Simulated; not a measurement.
# SiC/MoS2/Mg: a contact from a semiconductor to a metal, part 6 of 6

Aim: where the metal's Fermi level sits in the semiconductor's gap in SiC/MoS2/Mg, and what the stack passes. The semiconductor is SiC zinc blende(111), undoped, with its far face capped by hydrogen, and the metal is Mg hcp(0001), with MoS2 3R layers between them (two layers in the relaxed core). After relaxation the nearest pair at the metal is Mg–S at 2.86 Å, at a slant. The common net has a side of 3.097 Å, which strains the semiconductor by +0.0 %, the layer between by -2.3 % and the metal by -2.9 %, against typed lattice constants near PBE's. The first steps treat the bulk crystals alone.

PBE+D3(BJ) DFT, plane waves, PAW files (the session's first sound run).

So far. Step 7 (T(E) from the semiconductor into the metal, atomic …): The semiconductor's channels close between -1.15 and +0.20 eV. In the worse lead the potential repeats within 32 meV, which the program flags as too much for a lead, so a field runs through the lead, as a polar stacking gives, or the lead is short. At one or more of this run's solves the program warned of density in the dipole ramp over its bound, where dipole, forces and levels can be off.

**9. The first cell with another functional, cutoff 500 eV**

This step: r2SCAN DFT, plane waves, PAW files; ballistic transmission by layer matching between semi-infinite leads.

System of this step: SiC/MoS2/Mg. The cell holds 30 atoms: 7 C, 7 Si, 2 S, 1 Mo, 12 Mg and 1 H. Its edges and angles: a = 3.097 Å, b = 3.097 Å, c = 66.569 Å, α = 90.0°, β = 90.0°, γ = 120.0°. Regions: left electrode, 14 atoms (7 C and 7 Si); barrier, 3 atoms (2 S and 1 Mo); right electrode, 12 atoms (12 Mg). Vacuum lies along c.

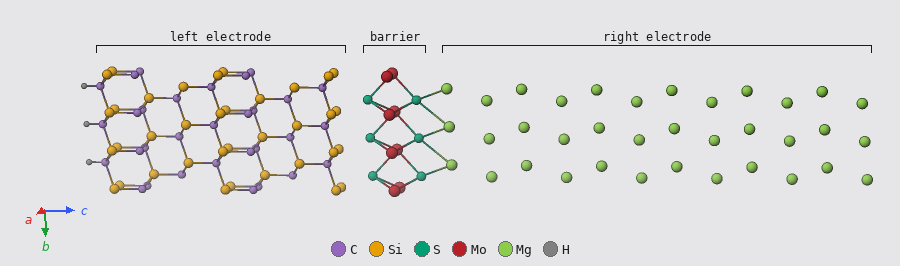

The cell of this step (carbon purple, silicon orange, sulfur teal, molybdenum red, magnesium green, hydrogen grey). Bonds to atoms that aren't drawn are left out. 1×3×1 cells are drawn. Some periodic images of atoms are drawn too.

r2SCAN opens the gap somewhat, so the first cell is run again with it to see how the barriers share the change.

input.yaml reads:

```yaml
crystal:
  lattice:
    - [3.097, 0.0, 0.0]
    - [-1.5485, 2.6820806755, 0.0]
    - [0.0, 0.0, 66.5690376445]
  atoms:
    - { symbol: C, position: [0.66666667, 0.33333333, 0.1216781898] }
    - { symbol: Si, position: [0.0, 0.0, 0.1310313134] }
    - { symbol: C, position: [0.0, 0.0, 0.1593436927] }
    - { symbol: Si, position: [0.33333333, 0.66666667, 0.1686968162] }
    - { symbol: C, position: [0.33333333, 0.66666667, 0.1970091955] }
    - { symbol: Si, position: [0.66666667, 0.33333333, 0.206362319] }
    - { symbol: C, position: [0.66666667, 0.33333333, 0.2346746983] }
    - { symbol: Si, position: [0.0, 0.0, 0.2440278219] }
    - { symbol: C, position: [0.0, 0.0, 0.2723402011] }
    - { symbol: Si, position: [0.33333333, 0.66666667, 0.2816933247] }
    - { symbol: C, position: [0.33333333, 0.66666667, 0.3100057039] }
    - { symbol: Si, position: [0.66666667, 0.33333333, 0.3193588275] }
    - { symbol: C, position: [0.66666667, 0.33333333, 0.3478081859] }
    - { symbol: Si, position: [0.0, 0.0, 0.3567315152] }
    - { symbol: S, position: [0.33333333, 0.66666667, 0.3914910385] }
    - { symbol: Mo, position: [0.0, 0.0, 0.4161125652] }
    - { symbol: S, position: [0.33333333, 0.66666667, 0.4409182712] }
    - { symbol: Mg, position: [0.66666667, 0.33333333, 0.4744096906] }
    - { symbol: Mg, position: [0.33333333, 0.66666667, 0.5125739467] }
    - { symbol: Mg, position: [0.66666667, 0.33333333, 0.5505089897] }
    - { symbol: Mg, position: [0.33333333, 0.66666667, 0.5887686584] }
    - { symbol: Mg, position: [0.66666667, 0.33333333, 0.6270283272] }
    - { symbol: Mg, position: [0.33333333, 0.66666667, 0.665287996] }
    - { symbol: Mg, position: [0.66666667, 0.33333333, 0.7035476648] }
    - { symbol: Mg, position: [0.33333333, 0.66666667, 0.7418073336] }
    - { symbol: Mg, position: [0.66666667, 0.33333333, 0.7800670024] }
    - { symbol: Mg, position: [0.33333333, 0.66666667, 0.8183266712] }
    - { symbol: Mg, position: [0.66666667, 0.33333333, 0.85658634] }
    - { symbol: Mg, position: [0.33333333, 0.66666667, 0.8948460088] }
    - { symbol: H, position: [0.66666667, 0.33333333, 0.1051539912] }
kpoints:
  mp_grid: { grid: [12, 12, 1] }
scf:
  occupations: { method: fermi_dirac, width: 0.1 }
  max_iter: 150
hamiltonian:
  xc: r2scan
efield:
  axis: 3
  dipole_correction: true
output:
  transmission:
    kmesh: [18, 18]
    e_range: [-2.5, 2.5]
    de: 0.05
    leads: [[5, 7], [23, 25]]
  dos: { projected: true, e_range: [-6, 5], de: 0.05 }
  write_potential: true
  write_density: true
  volumetric_format: npy
```

Started as:

```sh
$ dft run input.yaml --threads 4 --pin off --max-ram 10240MiB --backend cpu --events-out ev --progress --plain --runs-dir out
```

Numbers of over 12 decimals in the logs are rounded to 6 here.

What it wrote:

```text
[...]
Crystal: 30 atoms, lattice volume = 552.949 Å³
Basis set: ecut = 500 eV, 14127 PW (Γ), exchange–correlation on 96×96×1944 points (64 copies of the dense FFT grid, shifted against one another)
Bands: 132, of which v1, the nominal top of the filled ones, is band 102 counted from 1 (101 counted from 0)
Symmetry: 6 space group operations
[...]
k-points: 19 of 144 (time reversal used)
[...]
SCF iter   1: F=—  HF=-36151.945943 eV  |F-HF|=—  |Δ(HF+E_count)|=         —  Δρ=9.10e-3  dr2=2.88e1  dr2_τ=1.38e0  ethr=1.77e-3  p=-0.063 e·Å  D=-2.08e-2 V/Å  ΔV_dip=1.38 eV  dr2_dipole=2.11e1  V_vac-E_F(+/−)=3.70/2.38 eV  ⟨swp⟩=10.5  Hψ=12871  notcnv=0  defer=138
[...]
SCF iter  21: F=-36152.161893 eV  HF=-36152.161893 eV  |F-HF|=4.52e-8  |Δ(HF+E_count)|=   4.16e-8  Δρ=1.62e-6  dr2=4.87e-8  dr2_τ=6.53e-10  ethr=4.93e-11  p=-0.038 e·Å  D=-1.24e-2 V/Å  ΔV_dip=0.83 eV  dr2_dipole=1.19e-8  V_vac-E_F(+/−)=3.77/3.00 eV  ⟨swp⟩=16.6  Hψ=12255  notcnv=0
[...]
SCF 1 converged in 21 iterations: F = -36152.161893 eV  dr2 = 4.87e-8
[...]
transmission: 185 of 1850 steps passed
transmission: 377 of 1850 steps passed
[...]
transmission: 1850 of 1850 steps passed
[...]
SCF converged after 21 iterations
Free energy (F): -36152.161893 eV
[...]
Internal energy: -36151.939354 eV  (E = F + TS)
E sigma→0 (E₀):  -36152.050624 eV
Entropy (-TS):   -0.222539 eV (-7.418 meV/atom)
Fermi energy:    6.313827 eV
Dipole field:    D = -0.012348 V/Å  (p = -0.037734 e·Å, saw-weighted, corrected)
Work function:   Φ+ = 3.7716 eV (in doubt: plateau slope 3.5e-1 eV/Å)   Φ− = 3.0009 eV
[...]
--- Band table (eV; the first three rows and the last of 19) ---
  k-point 0: bands = [... 98 lower, 4.7380, 4.9447, 4.9447, 5.4744, 6.3454, 7.3199, 7.6115, 7.6115, ... 26 higher]
  k-point 1: bands = [... 98 lower, 4.5884, 4.6690, 4.8682, 5.5841, 6.4338, 7.1491, 7.4835, 7.5289, ... 26 higher]
  k-point 2: bands = [... 98 lower, 4.4247, 4.6430, 4.9350, 5.7903, 6.4209, 6.9136, 7.3137, 7.3877, ... 26 higher]
  k-point 18: bands = [... 98 lower, 6.0926, 6.1673, 6.2477, 6.2735, 6.4113, 6.4302, 6.4459, 6.7903, ... 26 higher]
--- Transmission ---
  basis      : 85 plane waves across, 50 finite elements along
  points     : 37, standing for a mesh of 18 x 18
[...]
channels       : 0.000000e0 a spin
[...]
slowest decay  : 0.1454 /Å at (0.5000, 0.0000)
[...]
channels       : 7.067901e-1 a spin
[...]
slowest decay  : 0.0104 /Å at (0.2222, 0.0556)
  junction   : crystal 0 to crystal 1, 16.88 to 43.71 Å
    transmission   : 0.000000e0 a spin
[...]
```

The job ended after 4.3 min (4 threads of Arm Neoverse V2, shared host; peak memory 4.1 GiB; 17 min of CPU time).

Numbers from this step:

| Quantity | Value |
| --- | --- |
| free energy | -36152.1619 eV |
| Fermi energy | 6.314 eV |
| channels of the upper lead | 0.7068 |
| potential step in the lower lead | 21.9 meV |
| potential step in the upper lead | 8.6 meV |

One spin. Table of transmission, zone mean by energy, zero at the Fermi level:

| energy (eV) | transmission, zone mean |
| --- | --- |
| -2.500 | 0.210 |
| -2.400 | 0.219 |
| -2.000 | 0.0437 |
| -1.500 | 0 |
| -1.000 | 0 |
| -0.500 | 0 |
| 0.000 | 0 |
| 0.500 | 0.00194 |
| 1.000 | 0.0480 |
| 1.500 | 0.0964 |
| 1.750 | 0.127 |
| 2.000 | 0.0909 |
| 2.300 | 0.172 |
| 2.500 | 0.159 |

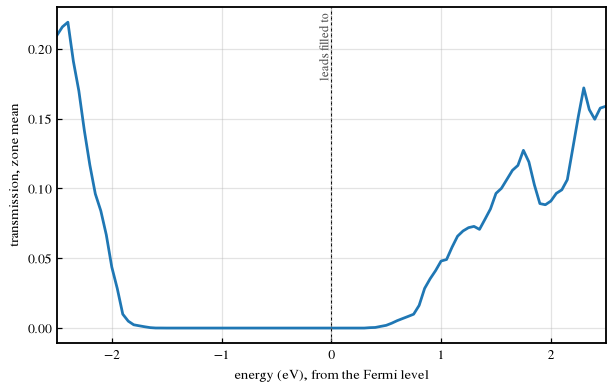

Transmission, zone mean, plotted against energy.

One spin. Open channels, zone mean against energy, zero at the Fermi level:

| energy (eV) | lower lead | upper lead |
| --- | --- | --- |
| -2.5000 | 1.09 | 0.873 |
| -2.2500 | 0.75 | 0.938 |
| -2.0000 | 0.472 | 0.944 |
| -1.7500 | 0.324 | 0.907 |
| -1.5000 | 0.120 | 0.944 |
| -1.2500 | 0 | 0.929 |
| -1.0000 | 0 | 0.873 |
| -0.7500 | 0 | 0.694 |
| -0.5000 | 0 | 0.725 |
| -0.2500 | 0 | 0.744 |
| 0.0000 | 0 | 0.707 |
| 0.2500 | 0 | 0.787 |
| 0.5000 | 0.0278 | 0.917 |
| 0.7500 | 0.0648 | 1.19 |
| 1.0000 | 0.139 | 1.25 |
| 1.2500 | 0.176 | 1.25 |
| 1.5000 | 0.306 | 1.32 |
| 1.7500 | 0.343 | 1.27 |
| 2.0000 | 0.398 | 1.18 |
| 2.2500 | 0.528 | 1.19 |
| 2.5000 | 0.602 | 1.35 |

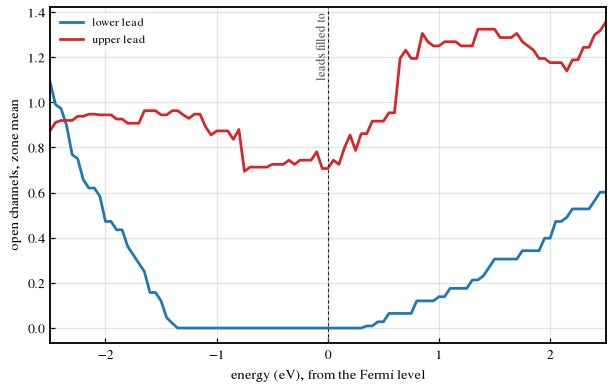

Open channels, zone mean, plotted against energy.

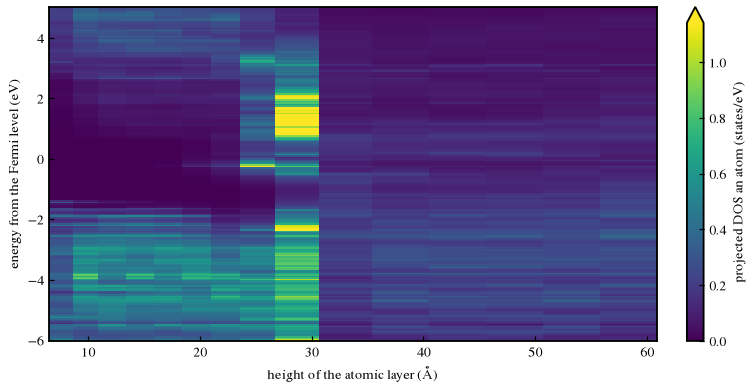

Projected DOS an atom over height of the atomic layer and energy from the Fermi level. Layers: H C Si C Si C Si C Si C Si C Si C Si S Mo S Mg Mg Mg Mg Mg Mg Mg Mg Mg Mg Mg Mg; projections on atoms miss part of the total, and the computed bands can run out at the top of the range; a column is the mean of 2 neighbouring layers, the last of those left over.

The semiconductor's channels close between -1.40 and +0.35 eV. In the worse lead the potential repeats within 22 meV, which the program lets pass. At one or more of this run's solves the program warned of density in the dipole ramp over its bound, where dipole, forces and levels can be off.

**10. The same cell, other settings**

This step: PBE DFT, plane waves, PAW files; ballistic transmission by layer matching between semi-infinite leads; changed: magnetization.spin_polarized = "many".

The setting was drawn as a possible misstep, on purpose. Where the input is shown as a difference, that is against the step before, not the twin.

Edit input.yaml of step 9 so:

```diff
@@ -42,3 +42,3 @@
 hamiltonian:
-  xc: r2scan
+  xc: pbe
 efield:
@@ -56 +56,3 @@
   volumetric_format: npy
+magnetization:
+  spin_polarized: many
```

What it wrote:

```text
Error: YAML parse error: error: line 58 column 19: invalid boolean (strict mode expects true/false)
  --> <input>:58:19
   |
56 |   volumetric_format: npy
57 | magnetization:
58 |   spin_polarized: many
   |                   ^ invalid boolean (strict mode expects true/false)
```

Run time: 0.02 s. Hardware: 4 threads; peak memory 0.022 GiB.

The input was rejected at the start.

The program's message: “Error: YAML parse error: error: line 58 column 19: invalid boolean (strict mode expects true/false)”

The change that led to it: magnetization.spin_polarized = "many".

**11. What came out**

* valence edge of the semiconductor lead against the Fermi level, 3 planes: -1.15 eV
* conduction edge of the semiconductor lead against the Fermi level, 3 planes: +0.20 eV
* valence edge of the semiconductor lead against the Fermi level, 6 planes: -1.15 eV
* conduction edge of the semiconductor lead against the Fermi level, 6 planes: +0.20 eV
* valence edge of the semiconductor lead against the Fermi level, 9 planes: -1.15 eV
* conduction edge of the semiconductor lead against the Fermi level, 9 planes: +0.20 eV
* valence edge of the semiconductor lead against the Fermi level, r2SCAN: -1.40 eV
* conduction edge of the semiconductor lead against the Fermi level, r2SCAN: +0.35 eV

The metal's Fermi level lies in the gap of the semiconductor, 0.20 eV under the first conduction channel and 1.15 eV over the last valence one, as read in the lead, away from the contact; bands can bend on the way there. The edges are read from the typed mesh and energy grid, to 0.05 eV at best; the semiconductor's potential still steps by 28 meV a period, so they depend on where the lead is cut. Adding 6 atomic planes to the layer under the metal moves the conduction edge by +0.00 eV, about one grid step or less. r2SCAN moves the edges to -1.40 and +0.35 eV, 1.75 eV apart on the grid against 1.35 eV. The semiconductor is undoped and only a few nanometres thick, with its far face capped by hydrogen. A semilocal functional narrows gaps, and the two barriers add up to the gap, so their sum is too small. No spin-orbit coupling, phonons, disorder or image charges enter; the interfaces are ordered, one cell wide and lattice-matched by strain. Semilocal gaps are too small, which can bring a band edge of the barrier nearer to the Fermi level than it is.

[Logs are printed without paths, hosts, clocks, repeated set-up lines and the standing remarks that a program may print on its own settings, such as how far it seeks lower states.]

[Hosts, paths, dates, database ids (printed as entryN), source tags and the programs' standing remarks are cut or masked in the printed files.]
